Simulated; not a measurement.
**CH2FNOSn (charge −1): single-point calculation**

The run: single-point calculation of CH2FNOSn, charge −1, multiplicity 2. Method and program: HF/def2-SVP, UHF, core potentials def2-SVP.

The geometry was optimised with wB97X-V/def2-SVP.

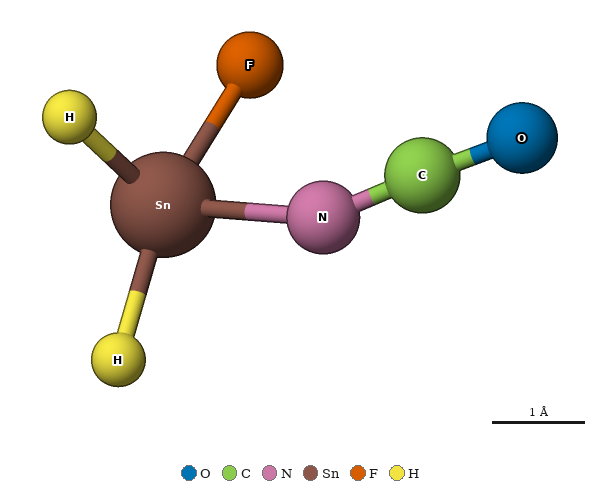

The input geometry (ball-and-stick view, seen at a tilt). Sticks mark near contacts.

## Input file
```yaml
crystal:
  periodic: [false, false, false]
  atoms:
    - symbol: O
      position_ang: [-0.367545, -2.855106, -0.860788]
    - symbol: C
      position_ang: [-0.223732, -1.818785, -0.288184]
    - symbol: "N"
      position_ang: [-0.066117, -0.819255, 0.347233]
    - symbol: Sn
      position_ang: [-0.101868, 1.321621, 0.269640]
    - symbol: F
      position_ang: [-0.606639, 1.119353, -1.692865]
    - symbol: H
      position_ang: [-0.191625, 1.356005, 2.115142]
    - symbol: H
      position_ang: [1.618926, 1.628068, 0.064223]
basis:
  gaussian:
    orbitals: def2-SVP
total_charge: -1
hamiltonian:
  xc: hf
magnetization:
  spin_polarized: true
  initial_magnetization: 1
```

Run on 1 thread of Arm Neoverse V1, 24 GiB of memory available, shared host.

Launch command:
```bash
dft run run.yaml --threads 1 --pin off --max-ram 3480MiB --events-out events.jsonl --progress --plain --runs-dir runs
```

## Output
```
Functional definition: HF
  name "HF"
  exchange = exact_x
  correlation = 0
986 factors; integrals over basis functions are off by at most 6.8e-4 eV
mean field evaluation 1: about -13084.6967 eV, gradient 2.3e1 eV
mean field evaluation 2: about -13084.8631 eV, gradient 2.3e1 eV
mean field evaluation 4: about -13087.4082 eV, gradient 2.5e0 eV
mean field evaluation 8: about -13087.4771 eV, gradient 3.5e-1 eV
mean field evaluation 16: about -13087.4804 eV, gradient 2.4e-5 eV
mean field -13087.48038647 eV, -480.9560331901 hartree, gradient 2.4e-5 eV, S^2 0.766809; 0 other end points of the search recorded, 0 dependent functions left out
reference -13087.48038647 eV, -480.9560331901 hartree; 28, 27 occupied and 64, 65 virtual orbitals, 986 factors
Total energy: -13087.48038647 eV, -480.9560331901 hartree
```

## Summary

```csv
quantity,value
outcome,converged
total energy,−480.956033 hartree
basis functions,92
⟨S²⟩,0.767
SCF solution under orbital rotations,stable
wall time,2.4 s
peak memory,0.22 GiB
```
